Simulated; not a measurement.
C₃H₆AlN (SMILES [CH3][Al]([CH3])[C]#N)

Input

```
crystal:
  periodic: [false, false, false]
  atoms:
    - {symbol: C, position_ang: [-1.803385, -0.265527, 0.296602]}
    - {symbol: Al, position_ang: [0.033137, 0.158665, -0.153845]}
    - {symbol: C, position_ang: [1.672470, -0.628809, 0.515599]}
    - {symbol: C, position_ang: [0.264438, 1.588228, -1.463598]}
    - {symbol: N, position_ang: [0.400704, 2.432931, -2.238525]}
    - {symbol: H, position_ang: [-1.889941, -1.070391, 1.029639]}
    - {symbol: H, position_ang: [-2.313694, 0.615904, 0.698704]}
    - {symbol: H, position_ang: [-2.361374, -0.559952, -0.598307]}
    - {symbol: H, position_ang: [2.294914, -0.989355, -0.309537]}
    - {symbol: H, position_ang: [1.498874, -1.461529, 1.200537]}
    - {symbol: H, position_ang: [2.269357, 0.122734, 1.043331]}
basis:
  gaussian: {orbitals: def2-TZVPP}
hamiltonian: {xc: pbe0, dispersion: d4}
output: {orbitals: {seedname: orbitals}}
```

Command:

```sh
dft run in.yaml --threads 4 --pin off --events-out ev --progress --plain --max-ram 10444MiB
```

Geometry: PBE0-D4/def2-TZVP.

Computed with RKS PBE0-D4/def2-TZVPP.

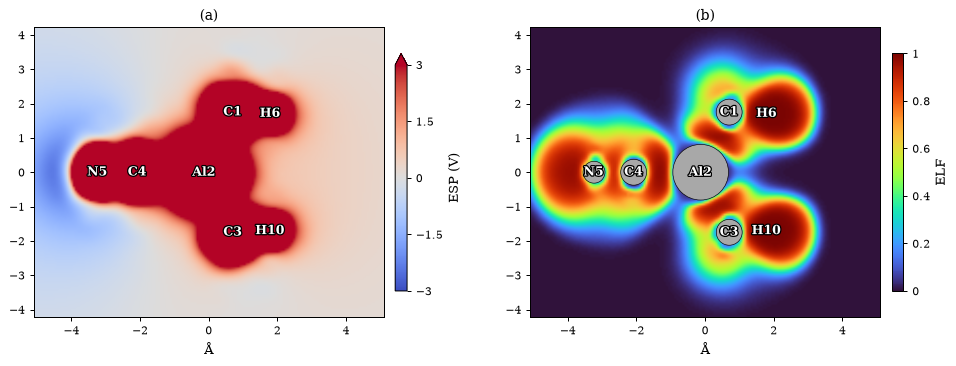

Figure 1. (a) electrostatic potential; (b) ELF on the plane of atoms Al2, C1 and H6. Grey discs cover the atomic cores in the ELF map.

### Interpret the plot.

The section cuts through C, Al, N and H sites.
C–N (1.15 Å): the ELF peaks at about 0.90 between the atoms; a short, multiple covalent bond.
C–Al (1.94 Å): the ELF peaks at about 0.95 between the atoms (a shared but strongly polarised pair).
C–H (1.09 Å): the ELF climbs to about 1 towards the hydrogen, as it does in any bond to H: a covalent bond by its length.
The ELF also peaks beside N5, away from the bonds: lone-pair regions.
In this plane, outside the dense part of the molecule, the potential is most negative (−2.3 V) near N5.

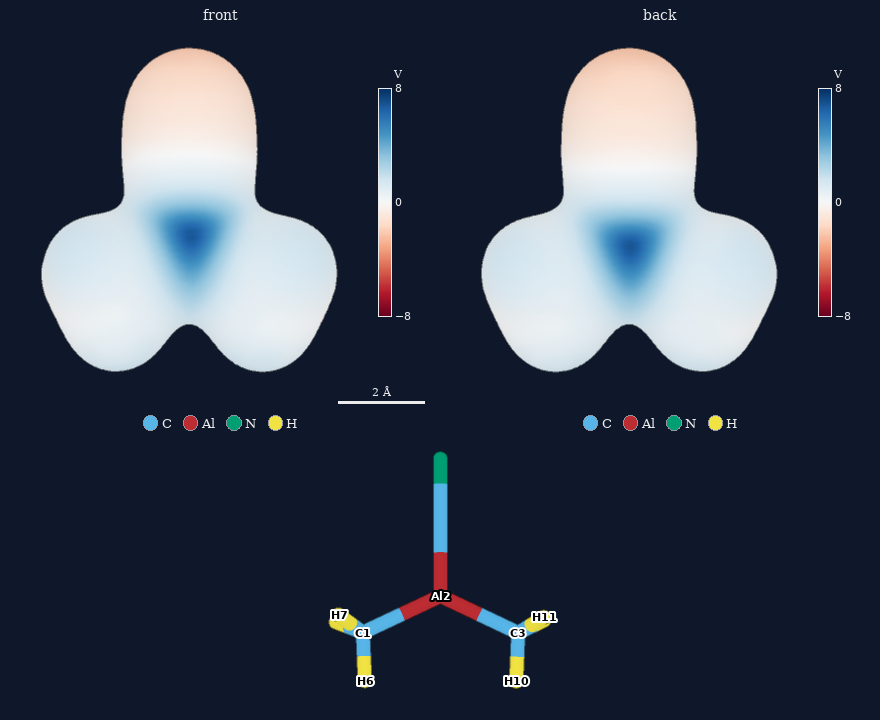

Figure 2. The electrostatic potential painted on the density surface at 0.004 e/bohr³, seen from the front and from behind; the colour scale runs from red (negative) to blue (positive). The bare structure is drawn below in the same view.

### Which sites attract a positive test charge, and which a negative one?

A positive charge is drawn to the negative regions and a negative charge to the positive ones. The most negative region (about −2.1 V) lies over N5, the most positive (about +6.5 V) over Al2. N5 is a likely acceptor of a hydrogen bond.

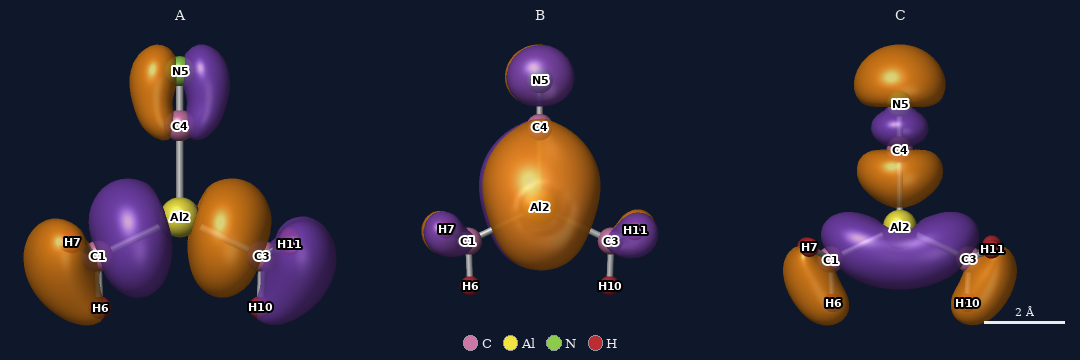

Figure 3. Three frontier orbitals at ±0.08 Å⁻³ᐟ² (orange and purple are the two phases), in no order.

### Order the three orbitals by energy and name them.

C is the HOMO−1 (−9.31 eV). Its weight (Hirshfeld) is mainly on N5 (about 30 %), C4 (about 20 %), Al2 (about 15 %), C1 (about 15 %) and C3 (about 15 %). A is the HOMO (−8.40 eV). Its weight (Hirshfeld) is mainly on C1 (about 30 %), C3 (about 30 %) and Al2 (about 20 %). B is the LUMO (−1.64 eV). By Hirshfeld shares it lies mainly on Al2 (about 55 %), C4 (about 15 %) and N5 (about 10 %).

### What is the HOMO–LUMO gap?

6.76 eV between the orbital energies.

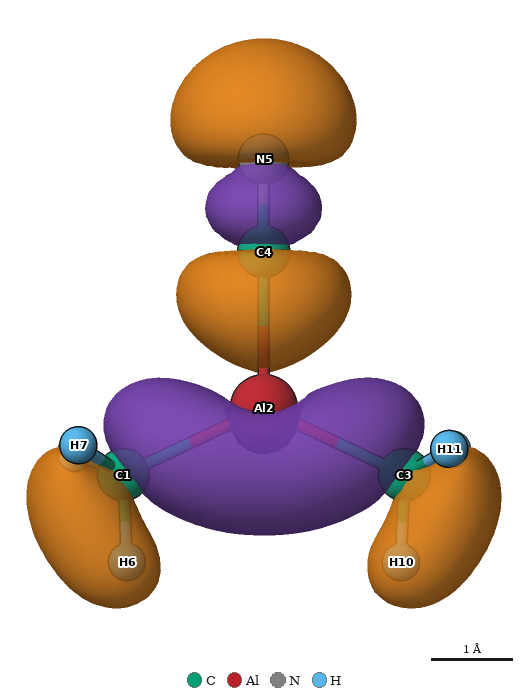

Figure 4. The HOMO−1 at ±0.08 Å⁻³ᐟ² (orange and purple are the two phases), seen at a tilt.

### Describe this orbital and give its energy.

Its weight (Hirshfeld) is mainly on N5 (about 30 %), C4 (about 20 %), Al2 (about 15 %), C1 (about 15 %) and C3 (about 15 %). Its energy is −9.31 eV.

Run time: the PBE0-D4/def2-TZVPP single point behind this (11 atoms in its input) needed 2.5 s (wall time) on 4 threads of Arm Neoverse V1. The host was shared, and the program was a development build.
